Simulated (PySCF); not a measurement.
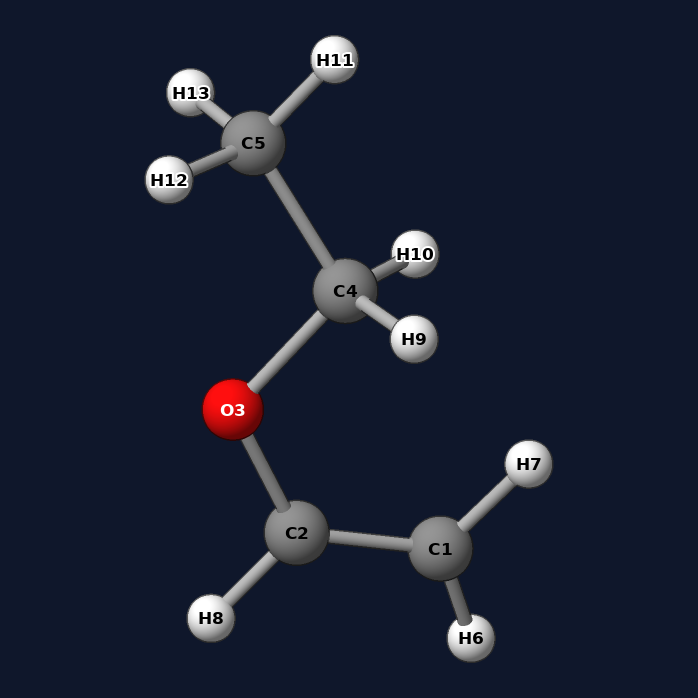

The questions are on isotropic NMR shieldings of the H atoms. Geometry: a frame of a GFN2-xTB molecular-dynamics simulation, not a minimum. Method: GIAO PBE0/pcSseg-1 NMR shielding, non-relativistic, gas phase (PySCF 2.14.0).

Q: Which H atom is the most shielded (lowest chemical shift)?

A: H11 (31.10 ppm).

Q: Which H atom is the least shielded (highest chemical shift)?

A: H8 (25.67 ppm).

Q: How wide is the range of H shifts?

A: 5.43 ppm.

List the isotropic NMR shieldings of the H atoms.

```json
{"atom": "H6", "σ (ppm)": "28.20"}
{"atom": "H7", "σ (ppm)": "27.21"}
{"atom": "H8", "σ (ppm)": "25.67"}
{"atom": "H9", "σ (ppm)": "27.20"}
{"atom": "H10", "σ (ppm)": "27.43"}
{"atom": "H11", "σ (ppm)": "31.10"}
{"atom": "H12", "σ (ppm)": "29.98"}
{"atom": "H13", "σ (ppm)": "30.63"}
```

Run time: the PBE0/pcSseg-1 NMR shielding run behind this (13 atoms in its input) took 22 s of wall time on one thread of Intel Xeon at 2.5 GHz, with a peak memory of 0.59 GiB. The host was shared, so the time is rough.
